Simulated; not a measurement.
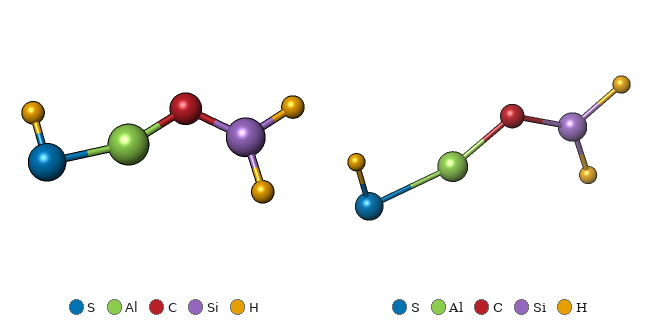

The same structure drawn twice, from different directions.

The computed structure is the end point of a PBE0-D4/def2-TZVP optimisation. No frequency run is at hand to confirm it as a minimum.

Question: Count the atoms of each element.

Answer: CH3AlSSi, 7 atoms: 1 carbon, 3 hydrogen, 1 aluminium, 1 sulfur and 1 silicon.

Question: Count the bonded pairs by element.

Answer: 2 Si–H, 1 Al–S, 1 C–Al, 1 S–H, 1 C–Si. Sticks follow a distance rule.

Timing: the PBE0-D4/def2-TZVP run behind this (7 atoms in its input) took 31 s of wall time on 2 threads of Arm Neoverse V2. The host was shared, so the time is rough. The program was a development build.
